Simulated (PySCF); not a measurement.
# C$_{8}$H$_{6}$, SMILES `c1ccc2c(c1)C=C2`: electronic structure

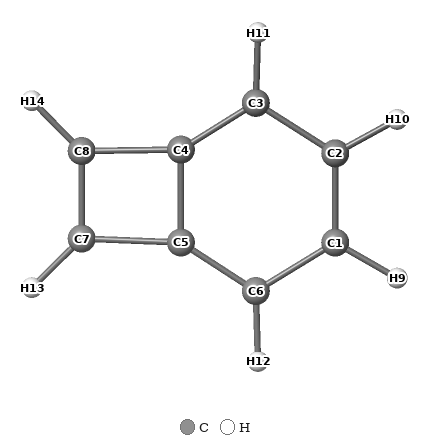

The molecule, with its atoms numbered as below. No frequency check shows the geometry to be a minimum.

Cartesian coordinates (Å):

```
C1       1.8220   -0.6835    0.0000
C2       1.8220    0.6835    0.0000
C3       0.6175    1.4413    0.0000
C4      -0.5188    0.7122    0.0000
C5      -0.5188   -0.7122    0.0000
C6       0.6175   -1.4413    0.0000
C7      -2.0256   -0.6709    0.0000
C8      -2.0256    0.6709    0.0000
H9       2.7622   -1.2156    0.0000
H10      2.7622    1.2156    0.0000
H11      0.6493    2.5205    0.0000
H12      0.6493   -2.5205    0.0000
H13     -2.7819   -1.4322    0.0000
H14     -2.7819    1.4322    0.0000
```

Part 1: Bonding charge

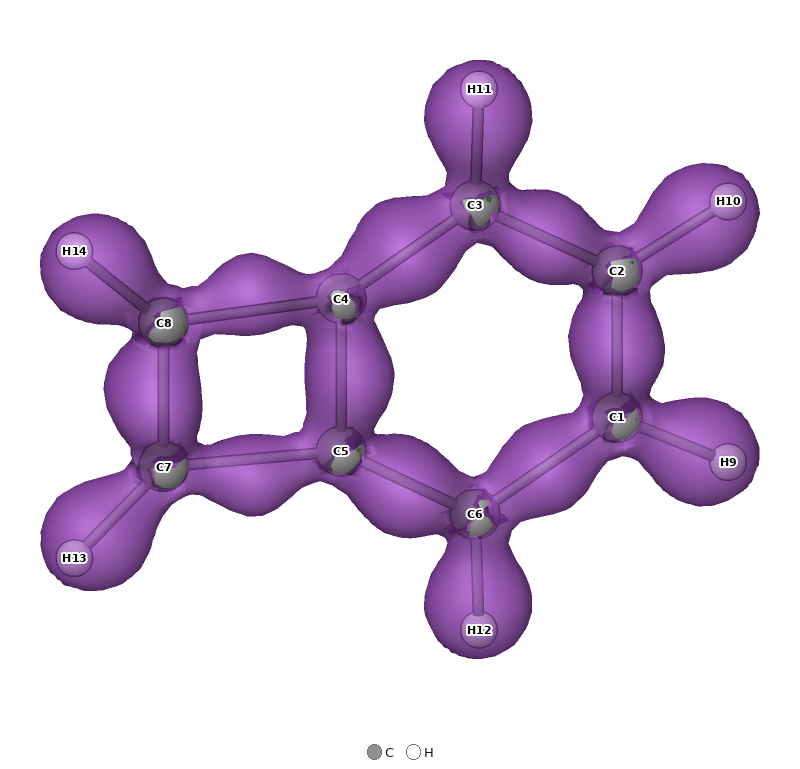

Deformation density (molecule less spherical, spin-averaged free atoms at the same positions), surfaces at ±0.2 e/Å³; purple: gain, green: loss.

PySCF calculation, B3LYP/def2-SVPD, gas phase; geometry: GFN2-xTB. This is a single-reference result, which may miss multireference character in this system.

Q: Describe the bonding that the map shows.

A: C7–H13 and C8–H14: +0.74 e/Å³ at the bond critical point (bond length 1.07 Å). C1–H9 and C2–H10: +0.72 e/Å³ at the bond critical point (bond length 1.08 Å). C3–H11 and C6–H12: +0.71 e/Å³ at the bond critical point (bond length 1.08 Å). C7–C8: +0.71 e/Å³ at the bond critical point (bond length 1.34 Å). C3–C4 and C5–C6: +0.67 e/Å³ at the bond critical point (bond length 1.35 Å). C1–C2: +0.66 e/Å³ at the bond critical point (bond length 1.37 Å). C4–C5: +0.62 e/Å³ at the bond critical point (bond length 1.42 Å). C2–C3 and C1–C6: +0.57 e/Å³ at the bond critical point (bond length 1.42 Å). C5–C7 and C4–C8: +0.45 e/Å³ at the bond critical point (bond length 1.51 Å). In all, 3.3 electrons gather in the regions of gain relative to the promolecule.

Q: Where do the Hirshfeld charges lie?

A: The highest Hirshfeld charge is on H13 and H14 (+0.05 e), the lowest on C3 and C6 (−0.05 e).

Part 2: Bond critical points

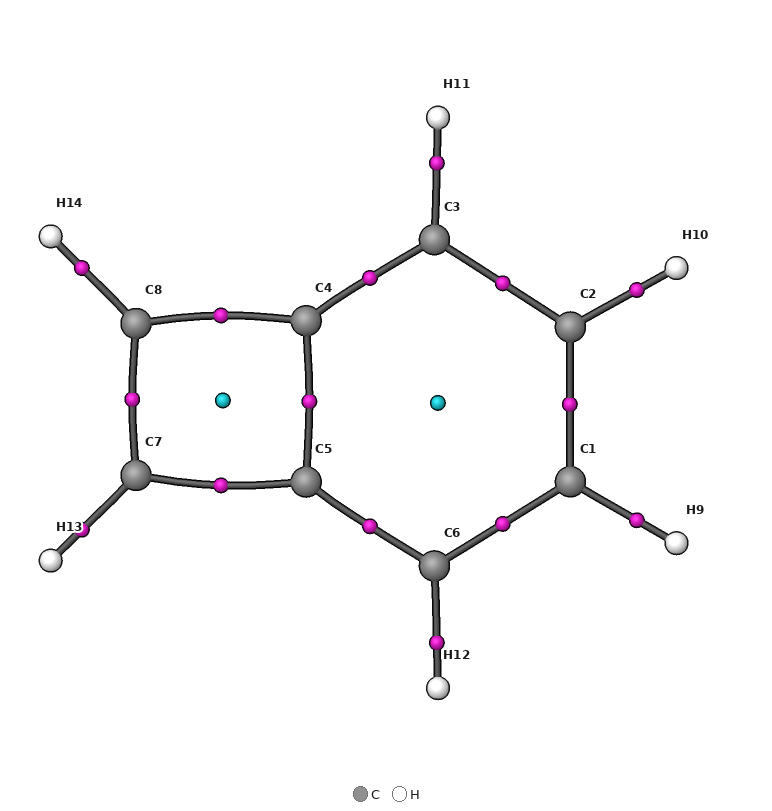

Molecular graph of the electron density (QTAIM): bond paths, bond critical points (magenta), ring points (cyan, if any); weak paths are dashed.

Q: How many critical points of each kind are there, and does the count close?

A: 14 nuclei, 15 bond, 2 ring and 0 cage critical points: 14 − 15 + 2 − 0 = 1, as the Poincaré–Hopf relation requires.

Q: Tabulate density, Laplacian, ellipticity and energy density at the bond critical points (atomic units).

A:
| bond | length (Å) | ρ (a.u.) | ∇²ρ (a.u.) | ε | H (a.u.) |
| --- | --- | --- | --- | --- | --- |
| C7–C8 | 1.342 | 0.340 | −0.89 | 0.38 | −0.357 |
| C3–C4 (2 alike) | 1.350 | 0.330 | −0.87 | 0.27 | −0.337 |
| C1–C2 | 1.367 | 0.323 | −0.84 | 0.27 | −0.322 |
| C4–C5 | 1.424 | 0.302 | −0.77 | 0.16 | −0.281 |
| C2–C3 (2 alike) | 1.423 | 0.293 | −0.73 | 0.16 | −0.266 |
| C7–H13 (2 alike) | 1.073 | 0.288 | −1.14 | 0.01 | −0.321 |
| C1–H9 (2 alike) | 1.080 | 0.285 | −1.08 | 0.02 | −0.311 |
| C3–H11 (2 alike) | 1.080 | 0.284 | −1.08 | 0.01 | −0.311 |
| C5–C7 (2 alike) | 1.507 | 0.249 | −0.56 | 0.04 | −0.203 |

Q: What kind of interaction is C1–C2?

A: Shared-shell (covalent): ρ = 0.323, ∇²ρ = −0.84, H = −0.322 a.u. Its ellipticity of 0.27 shows that the density isn't cylindrical about the bond.

Part 3: Local ionisation energy

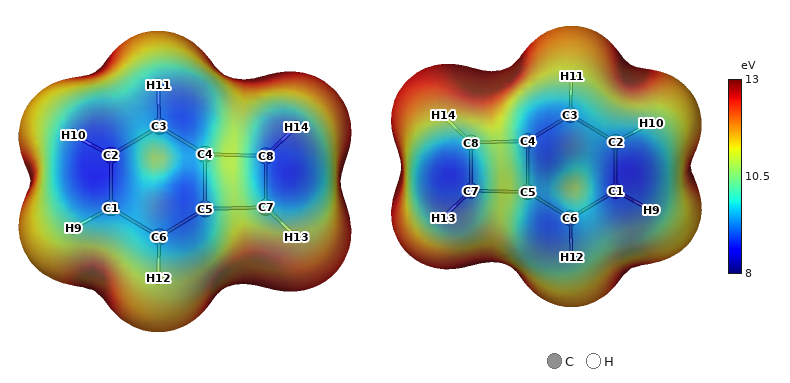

Average local ionisation energy on the surface of electron density 0.001 a.u. (back view left, front view right).

Q: Where are the most loosely bound electrons on this surface?

A: The lowest value is 8.5 eV, off the C1–C2 bond (2.1 to 2.2 Å from its atoms), and at like points elsewhere. For comparison, the highest occupied orbital lies at −5.6 eV.

Part 4: Magnetic shielding

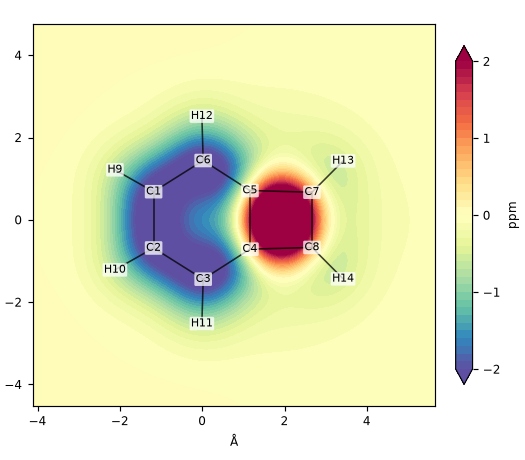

Isotropic NICS 1.7 Å above the plane of the 6-membered ring C1/C2/C3/C4/C5/C6; GIAO shieldings; atoms are projected onto the map; negative values mean shielding.

Method: B3LYP/cc-pVDZ; geometry: GFN2-xTB; program: PySCF. This is a single-reference result, which may miss multireference character in this system.

Q: Is the ring aromatic by this magnetic criterion?

A: It is neither clearly diatropic nor paratropic (non-aromatic): NICS(0) = −0.2, NICS(1) = −2.8, NICS(1)zz = −3.7 ppm. The 4-membered ring C4/C5/C7/C8 is strongly paratropic (antiaromatic): NICS(0) = +25.9, NICS(1) = +14.6, NICS(1)zz = +52.6 ppm.

Q: What absolute proton shieldings does the same calculation give?

A: From 25.6 ppm (H13 and H14) to 26.3 ppm (H11 and H12).

The PySCF runs shown took 59 s and 72 s on 1 thread of Arm Neoverse V1, with other jobs on the host.
